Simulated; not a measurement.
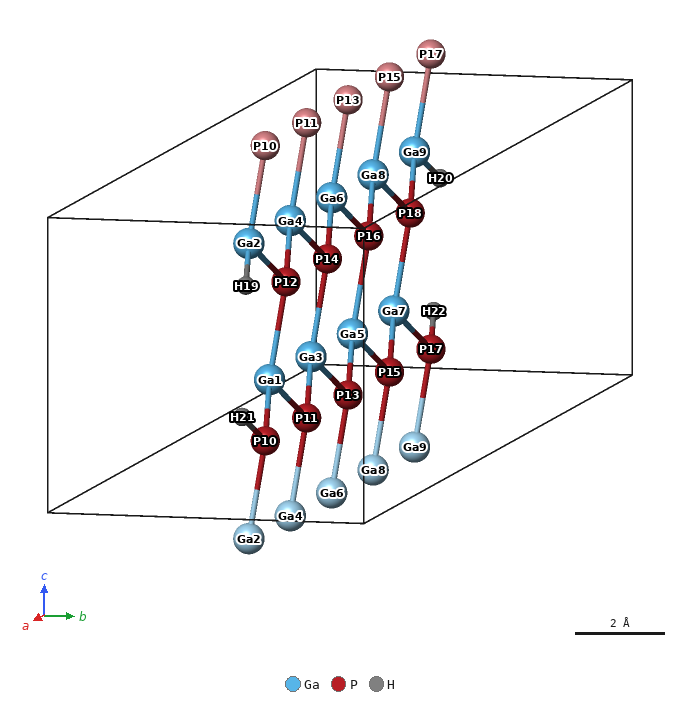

Fig. 1: The starting structure (ball-and-stick view of the cell of the calculation, with the vacuum cut short, seen slightly off an axis; neighbours outside the cell are drawn fainter; atoms are numbered from 1 in the order of the input).

Geometry relaxation of Ga₉P₉H₄ (part 1 of 6)

Ga₉P₉H₄ (22 atoms in the cell), computed with DFT PBE, scalar-relativistic, plane waves, PAW, no spin polarisation.

It belongs to a series of runs on one base structure; here: armchair ribbon, 9 formula units a period, edges capped with H. Figures and captions count atoms from 1; the log counts them from 0 in places.

**Log**
```
Engine: dft, x86_64-unknown-linux-gnu
Pseudopotentials: kind: paw
Pseudopotential: Ga, paw, valence charge 13, recommended cutoff 420 eV (normal), Ga.paw
Pseudopotential: P, paw, valence charge 5, recommended cutoff 420 eV (normal), P.paw
Pseudopotential: H, paw, valence charge 1, recommended cutoff 420 eV (normal), H.paw
Functional definition: PBE
  parameter kappa = 0.804
  parameter beta = 0.06672455060314922
  exchange = pbe_x(kappa = kappa, mu = beta*pi^2/3)
  correlation = pbe_c(beta = beta)
Crystal: 22 atoms, lattice volume = 1787.588 Å³
Basis set: ecut = 420 eV, 34961 PW (Γ), exchange–correlation on 384×144×96 points (8 copies of the dense FFT grid, shifted against one another)
Bands: 105, of which v1, the nominal top of the filled ones, is band 83 counted from 1 (82 counted from 0)
Symmetry: 2 space group operations
Space group: Pm (ITA 6), of the structure as read, at distance tolerance 1.2e-4 Å
k-points: 3 of 5 (time reversal used)
Non-local potential: Ga, projectors of the file, l = 0: 2, l = 1: 2, l = 2: 3, l = 3: 1
Non-local potential: P, projectors of the file, l = 0: 2, l = 1: 2, l = 2: 2
Non-local potential: H, projectors of the file, l = 0: 2, l = 1: 1
PAW form: soft (Blöchl's): semilocal exchange-correlation on the pseudo side does not see the compensation charge
PAW one-centre angular grid: Ga, 590 points (default); XC on 64 Gauss nodes
PAW one-centre angular grid: P, 110 points (default); XC on 64 Gauss nodes
PAW one-centre angular grid: H, 110 points (default); XC on 64 Gauss nodes
Initial density: superposition of atomic densities (neutral atoms: chi_scale 0, normalization atom), corrected by the library's trained network
Initial wavefunctions: pseudopotential atomic-orbital guess
Functional: x = pbe(κ = 0.804, μ = 0.2195149727645171), c = pbe(β = 0.06672455060314922)
SCF iter   1: F=—  HF=-40910.323741 eV  |F-HF|=—  |Δ(HF+E_count)|=         —  Δρ=1.71e-3  dr2=9.32e-2  ethr=1.77e-3  ⟨swp⟩=9.3  Hψ=1500  notcnv=0  defer=9
preconditioner: auto → Resta (q_TF=auto, 1.836 Å⁻¹)  ε∞=1.7  [insulator: Δε(μ)=2.033 eV  Ē_g=13.389 eV  σ=0.050 eV  W_gap=1.00  n_scr=172 (ndim 8)  ℏωp=11.3 eV  f_vac=0.669  D(μ)=0.00/eV (n_scr^D=0)  ε∞_Penn≈1.7  vacuum switching on, ρ_ref=1.3e-2 e/Å³]
SCF iter   2: F=—  HF=-40910.306628 eV  |F-HF|=—  |Δ(HF+E_count)|=   1.71e-2  Δρ=7.55e-4  dr2=1.57e-2  ethr=5.61e-5  ⟨swp⟩=2.0  Hψ=632  notcnv=0  defer=46
SCF iter   3: F=—  HF=-40910.313817 eV  |F-HF|=—  |Δ(HF+E_count)|=   7.19e-3  Δρ=3.65e-4  dr2=8.60e-3  ethr=9.46e-6  ⟨swp⟩=2.0  Hψ=533  notcnv=0  defer=46
SCF iter   4: F=—  HF=-40910.315021 eV  |F-HF|=—  |Δ(HF+E_count)|=   1.20e-3  Δρ=1.56e-4  dr2=1.43e-3  ethr=5.18e-6  ⟨swp⟩=2.3  Hψ=342  notcnv=0  defer=46
SCF iter   5: F=—  HF=-40910.315516 eV  |F-HF|=—  |Δ(HF+E_count)|=   4.95e-4  Δρ=7.25e-5  dr2=2.09e-4  ethr=8.62e-7  ⟨swp⟩=3.3  Hψ=423  notcnv=0  defer=46
SCF iter   6: F=—  HF=-40910.315664 eV  |F-HF|=—  |Δ(HF+E_count)|=   1.47e-4  Δρ=2.73e-5  dr2=2.54e-5  ethr=1.26e-7  ⟨swp⟩=2.7  Hψ=358  notcnv=0  defer=46
SCF iter   7: F=—  HF=-40910.315767 eV  |F-HF|=—  |Δ(HF+E_count)|=   1.04e-4  Δρ=9.80e-6  dr2=1.69e-6  ethr=1.53e-8  ⟨swp⟩=2.7  Hψ=545  notcnv=0  defer=46
SCF iter   8: F=—  HF=-40910.315774 eV  |F-HF|=—  |Δ(HF+E_count)|=   6.84e-6  Δρ=3.48e-6  dr2=1.92e-7  ethr=1.02e-9  ⟨swp⟩=2.0  Hψ=388  notcnv=0  defer=46
SCF iter   9: F=-40910.315776 eV  HF=-40910.315776 eV  |F-HF|=2.38e-8  |Δ(HF+E_count)|=   1.78e-6  Δρ=1.12e-6  dr2=4.20e-8  ethr=6.02e-11  ⟨swp⟩=23.3  Hψ=2998  notcnv=0
SCF 1 converged in 9 iterations: F = -40910.315776 eV  dr2 = 4.20e-8
  greatest PAW one-centre occupation: 0.995 electrons in one spin orbital (limit 2), on the Ga atom at site 8 (counted from 0), in its partial waves of l = 2
relax step   1: F+E_penalty+E_count = -40910.31577608 eV  Δ(F+E_penalty+E_count) = +0.000e0 eV  max|allowed force component| = 3.823e-1 eV/Å  Δτ_max = 0.0000 Å  P = -0.095 GPa  Ω = 1787.588 Å³  fix = [a, b, alpha, beta, gamma]  reactions: a -0.180, b +0.012 GPa; alpha +0.008 GPa/rad  (9 SCF iters, dr2 threshold 1.00e-7 eV, accepted)
Crystal: 22 atoms, lattice volume = 1786.969 Å³
Initial density: handed on by an earlier stage of this run
Initial wavefunctions: those handed on with the density
iter 1 solved again at ethr=1.10e-4 eV; its pass at ethr=3.10e-3 eV (dr2=1.83e-1 eV) is discarded
SCF iter   1: F=—  HF=-40910.576447 eV  |F-HF|=—  |Δ(HF+E_count)|=         —  Δρ=4.07e-3  dr2=1.88e-1  ethr=1.10e-4  ⟨swp⟩=4.0  Hψ=1549  notcnv=0
preconditioner: auto → Resta (q_TF=auto, 1.836 Å⁻¹)  ε∞=1.7  [insulator: Δε(μ)=2.108 eV  Ē_g=13.382 eV  σ=0.050 eV  W_gap=1.00  n_scr=172 (ndim 8)  ℏωp=11.3 eV  f_vac=0.668  D(μ)=0.00/eV (n_scr^D=0)  ε∞_Penn≈1.7  vacuum switching on, ρ_ref=1.3e-2 e/Å³]
SCF iter   2: F=—  HF=-40910.552811 eV  |F-HF|=—  |Δ(HF+E_count)|=   2.36e-2  Δρ=1.98e-3  dr2=4.02e-2  ethr=1.10e-4  ⟨swp⟩=3.7  Hψ=499  notcnv=0
SCF iter   3: F=—  HF=-40910.557588 eV  |F-HF|=—  |Δ(HF+E_count)|=   4.78e-3  Δρ=5.95e-4  dr2=3.36e-2  ethr=2.42e-5  ⟨swp⟩=4.0  Hψ=539  notcnv=0
SCF iter   4: F=—  HF=-40910.551411 eV  |F-HF|=—  |Δ(HF+E_count)|=   6.18e-3  Δρ=1.68e-4  dr2=1.49e-3  ethr=2.02e-5  ⟨swp⟩=4.0  Hψ=480  notcnv=0
SCF iter   5: F=—  HF=-40910.551415 eV  |F-HF|=—  |Δ(HF+E_count)|=   3.88e-6  Δρ=7.10e-5  dr2=1.46e-4  ethr=9.00e-7  ⟨swp⟩=2.0  Hψ=405  notcnv=0
SCF iter   6: F=—  HF=-40910.551427 eV  |F-HF|=—  |Δ(HF+E_count)|=   1.17e-5  Δρ=2.65e-5  dr2=2.22e-5  ethr=8.77e-8  ⟨swp⟩=2.0  Hψ=354  notcnv=0
SCF iter   7: F=-40910.551431 eV  HF=-40910.551430 eV  |F-HF|=3.40e-7  |Δ(HF+E_count)|=   3.13e-6  Δρ=8.90e-6  dr2=1.79e-6  ethr=1.33e-9  ⟨swp⟩=18.7  Hψ=3103  notcnv=0
SCF 2 converged in 7 iterations: F = -40910.551431 eV  dr2 = 1.79e-6
[... from here on the iterations of each SCF are left out, up to the last one ...]
relax step   2: F+E_penalty+E_count = -40910.55143055 eV  Δ(F+E_penalty+E_count) = -2.357e-1 eV  max|allowed force component| = 4.358e-1 eV/Å  Δτ_max = 0.1920 Å  P = -0.064 GPa  Ω = 1786.969 Å³  energy of the carried Pulay correction = +4.654e-5 eV  fix = [a, b, alpha, beta, gamma]  reactions: a -0.131, b +0.022 GPa; alpha -0.015 GPa/rad  (7 SCF iters, dr2 threshold 2.20e-6 eV, accepted)
[... from here on the SCF iterations and repeated set-up lines of each step are left out, up to the last step ...]
SCF 3 converged in 7 iterations: F = -40910.682638 eV  dr2 = 7.59e-7
relax step   3: F+E_penalty+E_count = -40910.68263765 eV  Δ(F+E_penalty+E_count) = -1.312e-1 eV  max|allowed force component| = 6.901e-1 eV/Å  Δτ_max = 0.1880 Å  P = -0.030 GPa  Ω = 1785.617 Å³  energy of the carried Pulay correction = +1.481e-4 eV  fix = [a, b, alpha, beta, gamma]  reactions: a -0.085, b +0.004 GPa; alpha -0.033 GPa/rad  (7 SCF iters, dr2 threshold 2.20e-6 eV, accepted)
SCF 4 converged in 8 iterations: F = -40910.816794 eV  dr2 = 2.31e-7
relax step   4: F+E_penalty+E_count = -40910.81679368 eV  Δ(F+E_penalty+E_count) = -1.342e-1 eV  max|allowed force component| = 2.853e-1 eV/Å  Δτ_max = 0.2000 Å  P = +0.002 GPa  Ω = 1783.085 Å³  energy of the carried Pulay correction = +3.386e-4 eV  fix = [a, b, alpha, beta, gamma]  reactions: a -0.022, b +0.017 GPa; alpha -0.013 GPa/rad  (8 SCF iters, dr2 threshold 2.20e-6 eV, accepted)
SCF 5 converged in 7 iterations: F = -40910.873180 eV  dr2 = 1.14e-6
relax step   5: F+E_penalty+E_count = -40910.87317971 eV  Δ(F+E_penalty+E_count) = -5.639e-2 eV  max|allowed force component| = 3.373e-1 eV/Å  Δτ_max = 0.1972 Å  P = -0.074 GPa  Ω = 1781.139 Å³  energy of the carried Pulay correction = +4.851e-4 eV  fix = [a, b, alpha, beta, gamma]  reactions: a -0.115, b -0.042 GPa; alpha -0.020 GPa/rad  (7 SCF iters, dr2 threshold 2.20e-6 eV, accepted)
SCF 6 converged in 7 iterations: F = -40910.931221 eV  dr2 = 1.22e-6
relax step   6: F+E_penalty+E_count = -40910.93122142 eV  Δ(F+E_penalty+E_count) = -5.804e-2 eV  max|allowed force component| = 1.409e-1 eV/Å  Δτ_max = 0.2000 Å  P = -0.034 GPa  Ω = 1780.331 Å³  energy of the carried Pulay correction = +5.461e-4 eV  fix = [a, b, alpha, beta, gamma]  reactions: a -0.065, b -0.002 GPa; alpha -0.007 GPa/rad  (7 SCF iters, dr2 threshold 2.20e-6 eV, accepted)
SCF 7 converged in 8 iterations: F = -40910.973166 eV  dr2 = 2.86e-7
relax step   7: F+E_penalty+E_count = -40910.97316561 eV  Δ(F+E_penalty+E_count) = -4.194e-2 eV  max|allowed force component| = 1.220e-1 eV/Å  Δτ_max = 0.1957 Å  P = -0.027 GPa  Ω = 1778.525 Å³  energy of the carried Pulay correction = +6.823e-4 eV  fix = [a, b, alpha, beta, gamma]  reactions: a -0.077, b +0.003 GPa; alpha -0.002 GPa/rad  (8 SCF iters, dr2 threshold 1.24e-6 eV, accepted)
SCF 8 converged in 8 iterations: F = -40911.008909 eV  dr2 = 3.11e-7
relax step   8: F+E_penalty+E_count = -40911.00890913 eV  Δ(F+E_penalty+E_count) = -3.574e-2 eV  max|allowed force component| = 1.371e-1 eV/Å  Δτ_max = 0.1948 Å  P = -0.006 GPa  Ω = 1776.706 Å³  energy of the carried Pulay correction = +8.197e-4 eV  fix = [a, b, alpha, beta, gamma]  reactions: a -0.070, b +0.043 GPa; alpha -0.017 GPa/rad  (8 SCF iters, dr2 threshold 9.30e-7 eV, accepted)
SCF 9 converged in 9 iterations: F = -40911.039084 eV  dr2 = 2.15e-8
relax step   9: F+E_penalty+E_count = -40911.03908442 eV  Δ(F+E_penalty+E_count) = -3.018e-2 eV  max|allowed force component| = 2.113e-1 eV/Å  Δτ_max = 0.1998 Å  P = -0.090 GPa  Ω = 1775.314 Å³  energy of the carried Pulay correction = +9.249e-4 eV  fix = [a, b, alpha, beta, gamma]  reactions: a -0.168, b -0.039 GPa; alpha +0.006 GPa/rad  (9 SCF iters, dr2 threshold 1.17e-6 eV, accepted)
SCF 10 converged in 9 iterations: F = -40911.079132 eV  dr2 = 2.97e-8
relax step  10: F+E_penalty+E_count = -40911.07913183 eV  Δ(F+E_penalty+E_count) = -4.005e-2 eV  max|allowed force component| = 1.338e-1 eV/Å  Δτ_max = 0.1901 Å  P = -0.060 GPa  Ω = 1774.321 Å³  energy of the carried Pulay correction = +1.000e-3 eV  fix = [a, b, alpha, beta, gamma]  reactions: a -0.160, b +0.007 GPa; alpha -0.007 GPa/rad  (9 SCF iters, dr2 threshold 2.20e-6 eV, accepted)
SCF 11 converged in 8 iterations: F = -40911.119109 eV  dr2 = 3.07e-7
relax step  11: F+E_penalty+E_count = -40911.11910882 eV  Δ(F+E_penalty+E_count) = -3.998e-2 eV  max|allowed force component| = 9.620e-2 eV/Å  Δτ_max = 0.1917 Å  P = -0.050 GPa  Ω = 1773.602 Å³  energy of the carried Pulay correction = +1.054e-3 eV  fix = [a, b, alpha, beta, gamma]  reactions: a -0.118, b +0.009 GPa; alpha +0.012 GPa/rad  (8 SCF iters, dr2 threshold 1.12e-6 eV, accepted)
SCF 12 converged in 9 iterations: F = -40911.161147 eV  dr2 = 2.31e-8
relax step  12: F+E_penalty+E_count = -40911.16114675 eV  Δ(F+E_penalty+E_count) = -4.204e-2 eV  max|allowed force component| = 1.159e-1 eV/Å  Δτ_max = 0.1932 Å  P = -0.052 GPa  Ω = 1772.062 Å³  energy of the carried Pulay correction = +1.171e-3 eV  fix = [a, b, alpha, beta, gamma]  reactions: a -0.110, b +0.000 GPa; alpha +0.007 GPa/rad  (9 SCF iters, dr2 threshold 5.78e-7 eV, accepted)
SCF 13 converged in 10 iterations: F = -40911.220981 eV  dr2 = 3.88e-9
relax step  13: F+E_penalty+E_count = -40911.22098125 eV  Δ(F+E_penalty+E_count) = -5.983e-2 eV  max|allowed force component| = 1.523e-1 eV/Å  Δτ_max = 0.1917 Å  P = -0.049 GPa  Ω = 1769.874 Å³  energy of the carried Pulay correction = +1.337e-3 eV  fix = [a, b, alpha, beta, gamma]  reactions: a -0.105, b +0.015 GPa; alpha -0.000 GPa/rad  (10 SCF iters, dr2 threshold 8.39e-7 eV, accepted)
SCF 14 converged in 8 iterations: F = -40911.310579 eV  dr2 = 6.11e-7
relax step  14: F+E_penalty+E_count = -40911.31057893 eV  Δ(F+E_penalty+E_count) = -8.960e-2 eV  max|allowed force component| = 2.198e-1 eV/Å  Δτ_max = 0.1946 Å  P = -0.115 GPa  Ω = 1766.204 Å³  energy of the carried Pulay correction = +1.616e-3 eV  fix = [a, b, alpha, beta, gamma]  reactions: a -0.199, b -0.009 GPa; alpha -0.016 GPa/rad  (8 SCF iters, dr2 threshold 1.45e-6 eV, accepted)
SCF 15 converged in 8 iterations: F = -40911.408843 eV  dr2 = 8.01e-7
relax step  15: F+E_penalty+E_count = -40911.40884297 eV  Δ(F+E_penalty+E_count) = -9.826e-2 eV  max|allowed force component| = 3.267e-1 eV/Å  Δτ_max = 0.1951 Å  P = -0.198 GPa  Ω = 1761.214 Å³  energy of the carried Pulay correction = +1.995e-3 eV  fix = [a, b, alpha, beta, gamma]  reactions: a -0.316, b -0.029 GPa; alpha -0.037 GPa/rad  (8 SCF iters, dr2 threshold 2.20e-6 eV, accepted)
SCF 16 converged in 8 iterations: F = -40911.457695 eV  dr2 = 2.57e-7
relax step  16: F+E_penalty+E_count = -40911.45769465 eV  Δ(F+E_penalty+E_count) = -4.885e-2 eV  max|allowed force component| = 3.872e-1 eV/Å  Δτ_max = 0.1954 Å  P = -0.189 GPa  Ω = 1753.459 Å³  energy of the carried Pulay correction = +2.588e-3 eV  fix = [a, b, alpha, beta, gamma]  reactions: a -0.292, b -0.016 GPa; alpha -0.023 GPa/rad  (8 SCF iters, dr2 threshold 2.20e-6 eV, accepted)
SCF 17 converged in 9 iterations: F = -40911.481103 eV  dr2 = 1.93e-8
relax step  17: F+E_penalty+E_count = -40911.48110252 eV  Δ(F+E_penalty+E_count) = -2.341e-2 eV  max|allowed force component| = 3.523e-1 eV/Å  Δτ_max = 0.1951 Å  P = -0.243 GPa  Ω = 1748.274 Å³  energy of the carried Pulay correction = +2.985e-3 eV  fix = [a, b, alpha, beta, gamma]  reactions: a -0.259, b -0.208 GPa; alpha +0.002 GPa/rad  (9 SCF iters, dr2 threshold 2.20e-6 eV, accepted)
SCF 18 converged in 8 iterations: F = -40911.447320 eV  dr2 = 8.88e-7
relax step  18: F+E_penalty+E_count = -40911.44731982 eV  Δ(F+E_penalty+E_count) = +3.378e-2 eV  max|allowed force component| = 6.394e-1 eV/Å  Δτ_max = 0.1951 Å  P = +0.157 GPa  Ω = 1742.934 Å³  energy of the carried Pulay correction = +3.396e-3 eV  fix = [a, b, alpha, beta, gamma]  (8 SCF iters, dr2 threshold 2.20e-6 eV, rejected (line search))
SCF 19 converged in 14 iterations: F = -40911.525321 eV  dr2 = 4.41e-12
relax step  19: F+E_penalty+E_count = -40911.52532127 eV  Δ(F+E_penalty+E_count) = -4.422e-2 eV  max|allowed force component| = 1.335e-1 eV/Å  Δτ_max = 0.0928 Å  P = -0.086 GPa  Ω = 1740.744 Å³  energy of the carried Pulay correction = +3.564e-3 eV  fix = [a, b, alpha, beta, gamma]  reactions: a -0.131, b -0.032 GPa; alpha +0.016 GPa/rad  (14 SCF iters, accepted)
SCF 20 converged in 7 iterations: F = -40911.539944 eV  dr2 = 3.90e-7
relax step  20: F+E_penalty+E_count = -40911.53994435 eV  Δ(F+E_penalty+E_count) = -1.462e-2 eV  max|allowed force component| = 1.014e-1 eV/Å  Δτ_max = 0.1000 Å  P = -0.062 GPa  Ω = 1737.897 Å³  energy of the carried Pulay correction = +3.784e-3 eV  fix = [a, b, alpha, beta, gamma]  reactions: a -0.107, b -0.009 GPa; alpha -0.001 GPa/rad  (7 SCF iters, dr2 threshold 1.11e-6 eV, accepted)
SCF 21 converged in 8 iterations: F = -40911.554083 eV  dr2 = 1.04e-7
relax step  21: F+E_penalty+E_count = -40911.55408286 eV  Δ(F+E_penalty+E_count) = -1.414e-2 eV  max|allowed force component| = 1.030e-1 eV/Å  Δτ_max = 0.1434 Å  P = -0.036 GPa  Ω = 1733.057 Å³  energy of the carried Pulay correction = +4.158e-3 eV  fix = [a, b, alpha, beta, gamma]  reactions: a -0.070, b -0.025 GPa; alpha -0.001 GPa/rad  (8 SCF iters, dr2 threshold 6.43e-7 eV, accepted)
SCF 22 converged in 8 iterations: F = -40911.568214 eV  dr2 = 2.43e-7
relax step  22: F+E_penalty+E_count = -40911.56821397 eV  Δ(F+E_penalty+E_count) = -1.413e-2 eV  max|allowed force component| = 1.472e-1 eV/Å  Δτ_max = 0.1951 Å  P = -0.036 GPa  Ω = 1729.729 Å³  energy of the carried Pulay correction = +4.416e-3 eV  fix = [a, b, alpha, beta, gamma]  reactions: a -0.056, b -0.057 GPa; alpha -0.018 GPa/rad  (8 SCF iters, dr2 threshold 6.63e-7 eV, accepted)
SCF 23 converged in 8 iterations: F = -40911.584256 eV  dr2 = 2.76e-7
relax step  23: F+E_penalty+E_count = -40911.58425572 eV  Δ(F+E_penalty+E_count) = -1.604e-2 eV  max|allowed force component| = 1.008e-1 eV/Å  Δτ_max = 0.1954 Å  P = -0.022 GPa  Ω = 1727.492 Å³  energy of the carried Pulay correction = +4.590e-3 eV  fix = [a, b, alpha, beta, gamma]  reactions: a -0.025, b -0.060 GPa; alpha -0.017 GPa/rad  (8 SCF iters, dr2 threshold 1.35e-6 eV, accepted)
SCF 24 converged in 9 iterations: F = -40911.600919 eV  dr2 = 1.86e-8
relax step  24: F+E_penalty+E_count = -40911.60091916 eV  Δ(F+E_penalty+E_count) = -1.666e-2 eV  max|allowed force component| = 1.056e-1 eV/Å  Δτ_max = 0.1990 Å  P = -0.027 GPa  Ω = 1726.703 Å³  energy of the carried Pulay correction = +4.651e-3 eV  fix = [a, b, alpha, beta, gamma]  reactions: a -0.032, b -0.067 GPa; alpha -0.005 GPa/rad  (9 SCF iters, dr2 threshold 6.35e-7 eV, accepted)
SCF 25 converged in 9 iterations: F = -40911.618432 eV  dr2 = 2.68e-8
relax step  25: F+E_penalty+E_count = -40911.61843240 eV  Δ(F+E_penalty+E_count) = -1.751e-2 eV  max|allowed force component| = 8.499e-2 eV/Å  Δτ_max = 0.1955 Å  P = -0.021 GPa  Ω = 1727.780 Å³  energy of the carried Pulay correction = +4.568e-3 eV  fix = [a, b, alpha, beta, gamma]  reactions: a -0.058, b -0.003 GPa; alpha -0.024 GPa/rad  (9 SCF iters, dr2 threshold 6.96e-7 eV, accepted)
SCF 26 converged in 9 iterations: F = -40911.631530 eV  dr2 = 2.92e-8
```

The PBE cell relaxation behind this (22 atoms in its input) needed 13 min (wall time) on 4 threads of Intel Xeon 6975P-C (Granite Rapids), with a peak memory of 2.8 GiB. The command was `dft run input.yaml --threads 4 --pin off --max-ram 11264MiB --backend cpu --events-out ev --progress --plain --runs-dir out`. The host was shared with other jobs. The program was a development build.
